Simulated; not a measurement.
# MoRu5: one candidate of a structure search, part 2 of 4

Where does this trial cell of MoRu5 go when cell and atoms are let free?

DFT PBE, scalar-relativistic, plane waves, PAW. The steps go on from the part before.

## (3) A loose first relaxation

input.yaml, as its differences from that of step 2:

```diff
@@ -25 +25,6 @@
   eigenvalues: true
+relax:
+  adjacent_minimum: "off"
+  f_tol: 0.04
+  max_steps: 70
+  cell: { stress_tol: 0.4 }
```

Run with:

```
> dft run input.yaml --threads 1 --pin off --max-ram 2560MiB --backend cpu --events-out ev --progress --plain --runs-dir out
```

Standard output:

```text
Warning: RAYON_NUM_THREADS=1 ignored (pool sized by the plan → 1); use --threads N
Engine: dft, x86_64-unknown-linux-gnu
[... 4 set-up lines as earlier in the session ...]
  parameter kappa = 0.804
  parameter beta = 0.06672455060314922
  exchange = pbe_x(kappa = kappa, mu = beta*pi^2/3)
  correlation = pbe_c(beta = beta)
Crystal: 6 atoms, lattice volume = 84.843 Å³
Basis set: ecut = 420 eV, 1671 PW (Γ), exchange–correlation on 40×40×180 points (8 copies of the dense FFT grid, shifted against one another)
Bands: 57, of which v1, the nominal top of the filled ones, is band 47 counted from 1 (46 counted from 0)
[... 2 set-up lines as earlier in the session ...]
k-points: 14 of 72
Non-local potential: Mo, projectors of the file, l = 0: 3, l = 1: 2, l = 2: 2, l = 3: 1
Non-local potential: Ru, projectors of the file, l = 0: 3, l = 1: 2, l = 2: 2, l = 3: 1
PAW form: soft (Blöchl's): semilocal exchange-correlation on the pseudo side does not see the compensation charge
PAW one-centre angular grid: Mo, 590 points (default); XC on 64 Gauss nodes
PAW one-centre angular grid: Ru, 590 points (default); XC on 64 Gauss nodes
Initial density: superposition of atomic densities (neutral atoms: chi_scale 0, normalization atom), corrected by the library's trained network
Initial wavefunctions: pseudopotential atomic-orbital guess
Functional: x = pbe(κ = 0.804, μ = 0.2195149727645171), c = pbe(β = 0.06672455060314922)
SCF iter   1: F=—  HF=-34348.686658 eV  |F-HF|=—  |Δ(HF+E_count)|=         —  Δρ=2.03e-2  dr2=4.60e0  ethr=1.77e-3  ⟨swp⟩=4.7  Hψ=2387  notcnv=0
preconditioner: auto → Kerker (q_TF=auto, 2.775 Å⁻¹)  [metal: Δε(μ)=0.018 eV  Ē_g=4.791 eV  σ=0.100 eV  W_gap=0.10  n_scr=28 (ndim 8)  ℏωp=27.3 eV  f_vac=0.000  D(μ)=6.44/eV (n_scr^D=80)]
SCF iter   2: F=—  HF=-34348.638660 eV  |F-HF|=—  |Δ(HF+E_count)|=   4.80e-2  Δρ=1.02e-2  dr2=1.63e0  ethr=1.77e-3  ⟨swp⟩=1.0  Hψ=924  notcnv=0
SCF iter   3: F=—  HF=-34348.609425 eV  |F-HF|=—  |Δ(HF+E_count)|=   2.92e-2  Δρ=1.87e-3  dr2=5.27e-2  ethr=1.73e-3  ⟨swp⟩=1.1  Hψ=767  notcnv=0
SCF iter   4: F=—  HF=-34348.607705 eV  |F-HF|=—  |Δ(HF+E_count)|=   1.72e-3  Δρ=3.92e-4  dr2=5.08e-4  ethr=5.60e-5  ⟨swp⟩=1.2  Hψ=770  notcnv=0
SCF iter   5: F=—  HF=-34348.607709 eV  |F-HF|=—  |Δ(HF+E_count)|=   4.64e-6  Δρ=1.23e-4  dr2=1.68e-5  ethr=5.40e-7  ⟨swp⟩=1.7  Hψ=919  notcnv=0
SCF iter   6: F=—  HF=-34348.607727 eV  |F-HF|=—  |Δ(HF+E_count)|=   1.71e-5  Δρ=2.81e-5  dr2=8.47e-7  ethr=1.79e-8  ⟨swp⟩=2.1  Hψ=1379  notcnv=0  defer=5
SCF iter   7: F=-34348.607726 eV  HF=-34348.607727 eV  |F-HF|=4.71e-8  |Δ(HF+E_count)|=   4.59e-8  Δρ=6.78e-6  dr2=6.78e-8  ethr=1.06e-10  ⟨swp⟩=7.4  Hψ=3167  notcnv=0
SCF 1 converged in 7 iterations: F = -34348.607726 eV  dr2 = 6.78e-8
relax step   1: F+E_penalty+E_count = -34348.60772649 eV  Δ(F+E_penalty+E_count) = +0.000e0 eV  max|allowed force component| = 4.832e-1 eV/Å  Δτ_max = 0.0000 Å  P = +0.937 GPa  Ω = 84.843 Å³  (7 SCF iters, dr2 threshold 1.00e-7 eV, accepted)
Crystal: 6 atoms, lattice volume = 85.480 Å³
Initial density: handed on by an earlier stage of this run
Initial wavefunctions: those handed on with the density
SCF iter   1: F=—  HF=-34348.684331 eV  |F-HF|=—  |Δ(HF+E_count)|=         —  Δρ=2.14e-2  dr2=3.21e0  ethr=3.10e-3  ⟨swp⟩=6.6  Hψ=1924  notcnv=0
preconditioner: auto → Kerker (q_TF=auto, 2.772 Å⁻¹)  [metal: Δε(μ)=0.078 eV  Ē_g=4.772 eV  σ=0.100 eV  W_gap=0.39  n_scr=28 (ndim 8)  ℏωp=27.2 eV  f_vac=0.000  D(μ)=4.33/eV (n_scr^D=54)]
SCF iter   2: F=—  HF=-34348.619385 eV  |F-HF|=—  |Δ(HF+E_count)|=   6.49e-2  Δρ=1.16e-2  dr2=1.12e0  ethr=3.10e-3  ⟨swp⟩=1.0  Hψ=924  notcnv=0
SCF iter   3: F=—  HF=-34348.586432 eV  |F-HF|=—  |Δ(HF+E_count)|=   3.30e-2  Δρ=2.04e-3  dr2=2.87e-2  ethr=1.19e-3  ⟨swp⟩=1.4  Hψ=784  notcnv=0
SCF iter   4: F=—  HF=-34348.585675 eV  |F-HF|=—  |Δ(HF+E_count)|=   7.57e-4  Δρ=5.45e-4  dr2=1.38e-3  ethr=3.05e-5  ⟨swp⟩=1.1  Hψ=772  notcnv=0
SCF iter   5: F=—  HF=-34348.585597 eV  |F-HF|=—  |Δ(HF+E_count)|=   7.87e-5  Δρ=2.07e-4  dr2=3.07e-4  ethr=1.46e-6  ⟨swp⟩=1.6  Hψ=968  notcnv=0
SCF iter   6: F=—  HF=-34348.585615 eV  |F-HF|=—  |Δ(HF+E_count)|=   1.82e-5  Δρ=5.49e-5  dr2=4.97e-6  ethr=3.27e-7  ⟨swp⟩=1.1  Hψ=785  notcnv=0  defer=11
SCF iter   7: F=-34348.585614 eV  HF=-34348.585614 eV  |F-HF|=8.93e-8  |Δ(HF+E_count)|=   5.34e-7  Δρ=1.60e-5  dr2=1.73e-7  ethr=6.38e-10  ⟨swp⟩=7.6  Hψ=3294  notcnv=0
the search or the solves at the SCF's close seem to have found levels that the self-consistency loop had missed (the run counts 1). By its estimate they hold under 1e-12 electrons; where the run keeps them, the occupations were computed again with them
SCF 2 converged in 7 iterations: F = -34348.585614 eV  dr2 = 1.73e-7
relax step   2: F+E_penalty+E_count = -34348.58561434 eV  Δ(F+E_penalty+E_count) = +2.211e-2 eV  max|allowed force component| = 6.923e-1 eV/Å  Δτ_max = 0.1073 Å  P = -0.831 GPa  Ω = 85.480 Å³  energy of the carried Pulay correction = -2.546e-4 eV  (7 SCF iters, dr2 threshold 6.00e-7 eV, rejected (line search))
Crystal: 6 atoms, lattice volume = 85.178 Å³
iter 1 solved again at ethr=8.99e-4 eV; its pass at ethr=3.10e-3 eV (dr2=8.45e-1 eV) is discarded
SCF iter   1: F=—  HF=-34348.678063 eV  |F-HF|=—  |Δ(HF+E_count)|=         —  Δρ=1.14e-2  dr2=8.43e-1  ethr=8.99e-4  ⟨swp⟩=1.0  Hψ=2687  notcnv=0
preconditioner: auto → Kerker (q_TF=auto, 2.773 Å⁻¹)  [metal: Δε(μ)=0.021 eV  Ē_g=4.750 eV  σ=0.100 eV  W_gap=0.12  n_scr=28 (ndim 8)  ℏωp=27.3 eV  f_vac=0.000  D(μ)=6.61/eV (n_scr^D=80)]
SCF iter   2: F=—  HF=-34348.660751 eV  |F-HF|=—  |Δ(HF+E_count)|=   1.73e-2  Δρ=6.26e-3  dr2=3.03e-1  ethr=8.97e-4  ⟨swp⟩=1.0  Hψ=798  notcnv=0
SCF iter   3: F=—  HF=-34348.651825 eV  |F-HF|=—  |Δ(HF+E_count)|=   8.93e-3  Δρ=1.02e-3  dr2=1.01e-2  ethr=3.22e-4  ⟨swp⟩=1.0  Hψ=798  notcnv=0
SCF iter   4: F=—  HF=-34348.651593 eV  |F-HF|=—  |Δ(HF+E_count)|=   2.32e-4  Δρ=2.88e-4  dr2=3.66e-4  ethr=1.08e-5  ⟨swp⟩=1.1  Hψ=799  notcnv=0
SCF iter   5: F=—  HF=-34348.651586 eV  |F-HF|=—  |Δ(HF+E_count)|=   6.75e-6  Δρ=7.43e-5  dr2=7.55e-5  ethr=3.89e-7  ⟨swp⟩=1.1  Hψ=804  notcnv=0
SCF iter   6: F=—  HF=-34348.651603 eV  |F-HF|=—  |Δ(HF+E_count)|=   1.66e-5  Δρ=2.22e-5  dr2=2.94e-7  ethr=8.03e-8  ⟨swp⟩=1.1  Hψ=799  notcnv=0
SCF iter   7: F=—  HF=-34348.651610 eV  |F-HF|=—  |Δ(HF+E_count)|=   7.30e-6  Δρ=5.68e-6  dr2=5.00e-8  ethr=3.13e-10  ⟨swp⟩=2.0  Hψ=1462  notcnv=0
SCF iter   8: F=-34348.651610 eV  HF=-34348.651610 eV  |F-HF|=1.47e-9  |Δ(HF+E_count)|=   2.68e-9  Δρ=1.64e-6  dr2=2.33e-9  ethr=4.09e-12  ⟨swp⟩=3.5  Hψ=2990  notcnv=0
the search or the solves at the SCF's close seem to have found levels that the self-consistency loop had missed (the run counts 1). By its estimate they hold under 1e-12 electrons; where the run keeps them, the occupations were computed again with them
SCF 3 converged in 8 iterations: F = -34348.651610 eV  dr2 = 2.33e-9
relax step   3: F+E_penalty+E_count = -34348.65160986 eV  Δ(F+E_penalty+E_count) = -4.388e-2 eV  max|allowed force component| = 2.162e-2 eV/Å  Δτ_max = 0.0519 Å  P = -0.385 GPa  Ω = 85.178 Å³  energy of the carried Pulay correction = -1.342e-4 eV  (8 SCF iters, accepted)
Crystal: 6 atoms, lattice volume = 84.950 Å³
iter 1 solved again at ethr=4.34e-6 eV; its pass at ethr=3.10e-3 eV (dr2=4.08e-3 eV) is discarded
SCF iter   1: F=—  HF=-34348.652046 eV  |F-HF|=—  |Δ(HF+E_count)|=         —  Δρ=6.61e-4  dr2=4.10e-3  ethr=4.34e-6  ⟨swp⟩=2.0  Hψ=3117  notcnv=0
preconditioner: auto → Kerker (q_TF=auto, 2.775 Å⁻¹)  [metal: Δε(μ)=0.025 eV  Ē_g=4.774 eV  σ=0.100 eV  W_gap=0.14  n_scr=28 (ndim 8)  ℏωp=27.3 eV  f_vac=0.000  D(μ)=5.81/eV (n_scr^D=68)]
SCF iter   2: F=—  HF=-34348.651974 eV  |F-HF|=—  |Δ(HF+E_count)|=   7.24e-5  Δρ=3.37e-4  dr2=1.41e-3  ethr=4.34e-6  ⟨swp⟩=1.0  Hψ=798  notcnv=0
SCF iter   3: F=—  HF=-34348.651938 eV  |F-HF|=—  |Δ(HF+E_count)|=   3.56e-5  Δρ=4.73e-5  dr2=3.36e-5  ethr=1.50e-6  ⟨swp⟩=1.0  Hψ=798  notcnv=0
SCF iter   4: F=—  HF=-34348.651956 eV  |F-HF|=—  |Δ(HF+E_count)|=   1.76e-5  Δρ=1.39e-5  dr2=9.40e-7  ethr=3.58e-8  ⟨swp⟩=1.1  Hψ=806  notcnv=0
iter 5 did not close the SCF: its close was put off for the readings that it lacked (scf_convergence_deferred on its scf_iter line)
SCF iter   5: F=-34348.651956 eV  HF=-34348.651956 eV  |F-HF|=3.56e-8  |Δ(HF+E_count)|=   7.79e-8  Δρ=3.88e-6  dr2=4.09e-8  ethr=9.99e-10  ⟨swp⟩=1.2  Hψ=801  notcnv=0
SCF iter   6: F=-34348.651956 eV  HF=-34348.651956 eV  |F-HF|=1.31e-9  |Δ(HF+E_count)|=   5.73e-9  Δρ=1.10e-6  dr2=1.77e-9  ethr=4.35e-11  ⟨swp⟩=1.5  Hψ=2309  notcnv=0
SCF 4 converged in 6 iterations: F = -34348.651956 eV  dr2 = 1.77e-9
relax step   4: F+E_penalty+E_count = -34348.65195574 eV  Δ(F+E_penalty+E_count) = -3.459e-4 eV  max|allowed force component| = 4.532e-3 eV/Å  Δτ_max = 0.0014 Å  P = +0.410 GPa  Ω = 84.950 Å³  energy of the carried Pulay correction = -4.289e-5 eV  (6 SCF iters, dr2 threshold 6.00e-7 eV, accepted)
Crystal: 6 atoms, lattice volume = 85.075 Å³
iter 1 solved again at ethr=2.57e-7 eV; its pass at ethr=3.10e-3 eV (dr2=2.42e-4 eV) is discarded
SCF iter   1: F=—  HF=-34348.652061 eV  |F-HF|=—  |Δ(HF+E_count)|=         —  Δρ=2.06e-4  dr2=2.46e-4  ethr=2.57e-7  ⟨swp⟩=2.0  Hψ=3115  notcnv=0
preconditioner: auto → Kerker (q_TF=auto, 2.774 Å⁻¹)  [metal: Δε(μ)=0.025 eV  Ē_g=4.765 eV  σ=0.100 eV  W_gap=0.14  n_scr=28 (ndim 8)  ℏωp=27.3 eV  f_vac=0.000  D(μ)=5.79/eV (n_scr^D=68)]
SCF iter   2: F=—  HF=-34348.652073 eV  |F-HF|=—  |Δ(HF+E_count)|=   1.23e-5  Δρ=1.05e-4  dr2=7.51e-5  ethr=2.57e-7  ⟨swp⟩=1.0  Hψ=798  notcnv=0
SCF iter   3: F=—  HF=-34348.652071 eV  |F-HF|=—  |Δ(HF+E_count)|=   2.06e-6  Δρ=1.49e-5  dr2=1.38e-6  ethr=7.98e-8  ⟨swp⟩=1.0  Hψ=798  notcnv=0
iter 4 did not close the SCF: its close was put off for the readings that it lacked (scf_convergence_deferred on its scf_iter line)
SCF iter   4: F=-34348.652071 eV  HF=-34348.652071 eV  |F-HF|=4.03e-8  |Δ(HF+E_count)|=   4.36e-8  Δρ=3.15e-6  dr2=4.49e-8  ethr=1.47e-9  ⟨swp⟩=1.1  Hψ=806  notcnv=0
iter 5 did not close the SCF: its close was put off for the readings that it lacked (scf_convergence_deferred on its scf_iter line)
SCF iter   5: F=-34348.652071 eV  HF=-34348.652071 eV  |F-HF|=3.57e-9  |Δ(HF+E_count)|=   2.50e-9  Δρ=1.03e-6  dr2=4.00e-9  ethr=4.78e-11  ⟨swp⟩=1.4  Hψ=812  notcnv=0
SCF iter   6: F=-34348.652071 eV  HF=-34348.652071 eV  |F-HF|=1.60e-10  |Δ(HF+E_count)|=  3.86e-10  Δρ=2.68e-7  dr2=1.85e-10  ethr=4.25e-12  ⟨swp⟩=1.1  Hψ=2015  notcnv=0
SCF 5 converged in 6 iterations: F = -34348.652071 eV  dr2 = 1.85e-10
relax step   5: F+E_penalty+E_count = -34348.65207069 eV  Δ(F+E_penalty+E_count) = -1.150e-4 eV  max|allowed force component| = 1.977e-3 eV/Å  Δτ_max = 0.0004 Å  P = -0.020 GPa  Ω = 85.075 Å³  energy of the carried Pulay correction = -9.268e-5 eV  (6 SCF iters, dr2 threshold 5.60e-7 eV, accepted)
Initial wavefunctions: pseudopotential atomic-orbital guess (no wavefunctions were taken with the density)
iter 1 solved again at ethr=5.88e-8 eV; its pass at ethr=3.10e-3 eV (dr2=5.52e-5 eV) is discarded
SCF iter   1: F=—  HF=-34348.652148 eV  |F-HF|=—  |Δ(HF+E_count)|=         —  Δρ=3.50e-5  dr2=3.08e-8  ethr=5.88e-8  ⟨swp⟩=3.0  Hψ=4711  notcnv=0
preconditioner: auto → Kerker (q_TF=auto, 2.774 Å⁻¹)  [metal: Δε(μ)=0.025 eV  Ē_g=4.765 eV  σ=0.100 eV  W_gap=0.14  n_scr=28 (ndim 8)  ℏωp=27.3 eV  f_vac=0.000  D(μ)=5.80/eV (n_scr^D=68)]
SCF iter   2: F=—  HF=-34348.652162 eV  |F-HF|=—  |Δ(HF+E_count)|=   1.33e-5  Δρ=1.78e-5  dr2=7.68e-9  ethr=3.28e-11  ⟨swp⟩=2.4  Hψ=1475  notcnv=0
iter 3 did not close the SCF: its close was put off for the readings that it lacked (scf_convergence_deferred on its scf_iter line)
SCF iter   3: F=-34348.652162 eV  HF=-34348.652162 eV  |F-HF|=1.72e-9  |Δ(HF+E_count)|=   4.75e-7  Δρ=1.22e-6  dr2=2.17e-10  ethr=8.17e-12  ⟨swp⟩=1.0  Hψ=798  notcnv=0
iter 4 did not close the SCF: its close was put off for the readings that it lacked (scf_convergence_deferred on its scf_iter line)
SCF iter   4: F=-34348.652162 eV  HF=-34348.652162 eV  |F-HF|=2.91e-11  |Δ(HF+E_count)|=   1.86e-9  Δρ=2.13e-7  dr2=3.89e-11  ethr=1.00e-12  ⟨swp⟩=1.0  Hψ=798  notcnv=0
iter 5 did not close the SCF: its close was put off for the readings that it lacked (scf_convergence_deferred on its scf_iter line)
SCF iter   5: F=-34348.652162 eV  HF=-34348.652162 eV  |F-HF|=0.00e0  |Δ(HF+E_count)|=    0.00e0  Δρ=5.02e-8  dr2=4.44e-12  ethr=1.00e-12  ⟨swp⟩=1.0  Hψ=798  notcnv=0
iter 6 did not close the SCF: its close was put off for the readings that it lacked (scf_convergence_deferred on its scf_iter line)
SCF iter   6: F=-34348.652162 eV  HF=-34348.652162 eV  |F-HF|=7.28e-12  |Δ(HF+E_count)|=  7.28e-12  Δρ=1.44e-8  dr2=5.01e-13  ethr=1.00e-12  ⟨swp⟩=1.0  Hψ=798  notcnv=0
SCF iter   7: F=-34348.652162 eV  HF=-34348.652162 eV  |F-HF|=7.28e-12  |Δ(HF+E_count)|=  1.46e-11  Δρ=7.62e-9  dr2=3.69e-14  ethr=1.00e-12  ⟨swp⟩=2.1  Hψ=1701  notcnv=0
SCF 6 converged in 7 iterations: F = -34348.652162 eV  dr2 = 3.69e-14
relax step   6: F+E_penalty+E_count = -34348.65216208 eV  Δ(F+E_penalty+E_count) = -9.139e-5 eV  max|allowed force component| = 1.987e-3 eV/Å  Δτ_max = 0.0000 Å  P = -0.021 GPa  Ω = 85.075 Å³  stress off target by 4.63e-2 GPa  SCF on the basis re-selected at this cell (its energy is not comparable with the rows above)  (7 SCF iters)
basis re-selected at this cell: Δ(F+E_penalty+E_count) = -9.139e-5 eV, ΔP = -0.001 GPa vs the last step (what re-selecting the basis moved, of the pressure what is left beyond the Pulay correction that the steps carried, after the strain that the cell walked since its last selection, with what the two solves' SCF thresholds leave and, on support functions, any second-order correction that the steps lacked; it is no measure of the basis error at this ecutwfc). This SCF's stress stands 4.63e-2 GPa from its target on what of the cell is left free (relax.cell.stress_tol is 4.00e-1 GPa) and its largest allowed force component is 1.99e-3 eV/Å (relax.f_tol is 4.00e-2 eV/Å): within both
SCF converged after 7 iterations
Free energy (F): -34348.652162 eV
Harris-Foulkes:  -34348.652162 eV  (|F-HF|=7.28e-12)
Internal energy: -34348.623181 eV  (E = F + TS)
E sigma→0 (E₀):  -34348.637672 eV
Entropy (-TS):   -0.028981 eV (-4.830 meV/atom)
Fermi energy:    22.432622 eV
--- Per-component energies (eV) ---
  E_band       = -369.825421
  E_kinetic    = 3010.216366
  E_local      = -7449.790271  (includes V_loc(G=0)·N_el)
  E_nonlocal   = 1858.623522
  E_hartree    = 2443.847000
  E_xc         = -1135.483498
  E_vxc        = -1424.129694  (∫ρ·V_xc dr)
  E_paw        = -20505.012621  (= ΣΔE_a)
  E_vpaw       = -1252.438486  (= ΣTr[D̂ρ^β])
  E_aug_tail   = -0.000856  (compensation charges beyond the density's cutoff)
  E_ewald      = -12571.022823
  E_smearing   = -0.028981  (= −TS)
  E_closure    = -0.000000  (closes the sum)
  Σ components = -34348.652162   (vs F -34348.652162, Δ=0.00e0)
--- Forces (eV/Å), atoms counted from 1 ---
  atom   1  Mo     0.00000000     0.00000000     0.00000000
  atom   2  Ru     0.00000000    -0.00000000    -0.00198654
  atom   3  Ru    -0.00000000     0.00000000     0.00198654
  atom   4  Ru     0.00000000     0.00000000    -0.00172853
  atom   5  Ru    -0.00000000     0.00000000     0.00000000
  atom   6  Ru     0.00000000     0.00000000     0.00172853
  max |Σ_I F_I| component: 3.47e-18 eV/Å
--- Stress (GPa, compression-positive) ---
       -0.046321      -0.000000       0.000000
       -0.000000      -0.046321       0.000000
        0.000000       0.000000       0.028609
  P = ⅓ Tr σ = -0.0213 GPa (-0.213 kbar)
--- Band table (eV; the first three rows and the last of 14) ---
  k-point 0: bands = ["-50.5997", "-50.4837", "-50.4527", "-50.3511", "-50.3492", "-38.4568", "-20.9145", "-20.6244", "-20.3752", "-20.1892", "-20.1892", "-20.1150", "-20.0779", "-20.0779", "-20.0571", "-20.0571", "-20.0085", "-19.9890", "-19.9890", "-19.9862", "-19.9862", "-12.5525", "-11.7446", "-11.7446", "14.7778", "15.7877", "15.9143", "16.5768", "16.8111", "17.0980", "19.6321", "19.8165", "19.8165", "19.8188", "19.9519", "19.9519", "20.1385", "20.1385", "20.2352", "20.2352", "20.2580", "20.3130", "20.3130", "21.0157", "21.1851", "21.3605", "21.3605", "22.1566", "22.1566", "22.1773", "22.1773", "22.8803", "22.8803", "23.1348", "23.1348", "23.5560", "23.7418"]
  k-point 1: bands = ["-50.5997", "-50.4837", "-50.4527", "-50.3512", "-50.3491", "-38.4568", "-20.9135", "-20.6296", "-20.3649", "-20.1892", "-20.1892", "-20.1276", "-20.0779", "-20.0779", "-20.0570", "-20.0570", "-20.0022", "-19.9891", "-19.9891", "-19.9861", "-19.9861", "-12.5525", "-11.7446", "-11.7446", "14.9577", "15.2092", "16.5206", "16.6302", "16.6504", "17.0540", "19.8073", "19.8199", "19.8294", "19.8294", "19.9208", "19.9705", "19.9705", "20.0793", "20.0793", "20.2399", "20.2399", "20.3297", "20.3297", "20.4067", "21.3500", "21.3500", "22.1767", "22.1767", "22.4522", "22.4522", "22.4605", "22.4605", "22.6539", "22.7524", "23.2167", "23.2167", "23.8218"]
  k-point 2: bands = ["-50.5686", "-50.4562", "-50.4307", "-50.3285", "-50.3273", "-38.3980", "-20.8491", "-20.6152", "-20.4229", "-20.3321", "-20.2827", "-20.2406", "-20.2136", "-20.1636", "-20.1470", "-20.1256", "-20.0982", "-20.0718", "-20.0268", "-20.0215", "-20.0155", "-12.4995", "-12.1166", "-11.8291", "15.7202", "16.5765", "16.7264", "17.2916", "17.5468", "17.9489", "18.8187", "19.0911", "19.2518", "19.3315", "19.5538", "19.7256", "19.9536", "20.1298", "20.3156", "20.5234", "20.5572", "20.7563", "20.8242", "20.8600", "21.0070", "21.0328", "21.3022", "21.4671", "21.7374", "21.9602", "22.2208", "22.5000", "22.7256", "23.3715", "23.4687", "23.9426", "24.5938"]
  k-point 13: bands = ["-50.4539", "-50.3581", "-50.3581", "-50.2497", "-50.2497", "-38.1873", "-20.7645", "-20.7645", "-20.7337", "-20.6071", "-20.5914", "-20.5914", "-20.5285", "-20.5285", "-20.4937", "-20.4561", "-20.2629", "-20.2275", "-20.2275", "-20.1183", "-20.1183", "-12.7437", "-12.7437", "-12.3111", "17.8027", "17.8027", "17.8571", "18.0755", "18.1487", "18.1487", "18.6057", "18.6349", "18.6349", "18.9105", "18.9523", "18.9523", "19.8366", "19.8366", "19.8649", "19.9579", "20.5069", "20.5069", "21.8551", "21.8691", "21.8796", "21.8796", "22.6072", "22.6072", "23.6473", "23.6993", "23.6993", "24.0994", "24.0994", "25.2058", "29.8207", "29.8207", "29.8358"]
--- Relaxed structure (5 steps of the walk, 4 accepted, 1 SCFs on fresh bases) ---
  F+E_penalty+E_count = -34348.65216208 eV   max|allowed force component| = 1.987e-3 eV/Å   (the final SCF, on the basis selected at the relaxed cell)
  cell:  # Å, volume = 85.0745 Å³
    - [2.717268295188818, 2.889893688914483e-9, 5.696802946421335e-19]
    - [-1.3586341500971306, 2.353223371086603, -2.848401473210717e-19]
    - [2.7908520768515646e-18, 2.968125073043961e-27, 13.304661324165066]
  atoms:
    - { symbol: Mo, position: [9.62964972193618e-35, 2.2758691657099446e-36, 0.49999999999999994] }
    - { symbol: Ru, position: [0.6666666666666666, 0.3333333333333333, 0.6704433258496281] }
    - { symbol: Ru, position: [0.3333333333333333, 0.6666666666666667, 0.3295566741503717] }
    - { symbol: Ru, position: [0.6666666666666666, 0.3333333333333333, 0.16327682625331083] }
    - { symbol: Ru, position: [1.4802693810675848e-34, 1.593108554686199e-35, 6.794592069979629e-22] }
    - { symbol: Ru, position: [0.3333333333333333, 0.6666666666666667, 0.836723173746689] }
```

Wall time 21 s (1 thread of Intel Xeon Platinum 8259CL at 2.50GHz (Skylake/Cascade Lake), shared host); peak memory 0.45 GiB.

The steps of the relaxation:

| step | E - E(step 1) (eV/cell) | largest force component (eV/Å) | pressure (GPa) | volume (Å³) |
| --- | --- | --- | --- | --- |
| 1 | 0.0000 | 0.4832 | 0.94 | 84.84 |
| 2 | 0.0221 | 0.6923 | -0.83 | 85.48 |
| 3 | -0.0439 | 0.0216 | -0.38 | 85.18 |
| 4 | -0.0442 | 0.0045 | 0.41 | 84.95 |
| 5 | -0.0443 | 0.0020 | -0.02 | 85.07 |
| 6 | -0.0444 | 0.0020 | -0.02 | 85.07 |

Step 1 is the start. Step 6 repeats the geometry before it on a plane-wave basis chosen anew for that cell, so its energy need not be comparable with the rows above. Step 2 was tried and not accepted.

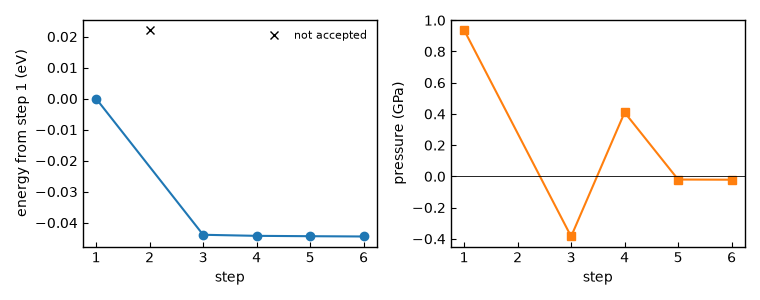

Energy and pressure along the relaxation.

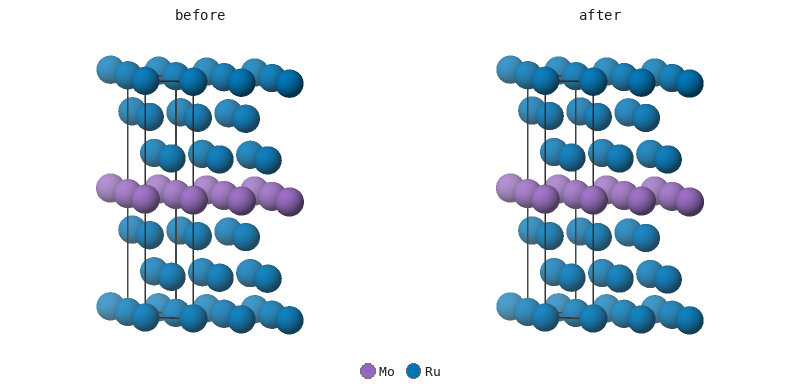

Before and after, at one scale. The change is too small to see at this scale.

|  | before | after | change |
| --- | --- | --- | --- |
| a (Å) | 2.714 | 2.717 | +0.1 % |
| b (Å) | 2.714 | 2.717 | +0.1 % |
| c (Å) | 13.297 | 13.305 | +0.1 % |
| volume (Å³/atom) | 14.14 | 14.18 | +0.3 % |
| shortest distance (Å) | 2.714 | 2.680 | -1.3 % |
| space group (0.01 Å) | P-3m1 | P-3m1 | same |

The run keeps the 12 symmetry operations of the start, so it could not have lowered the symmetry.

(Continued in part 3 of 4.)
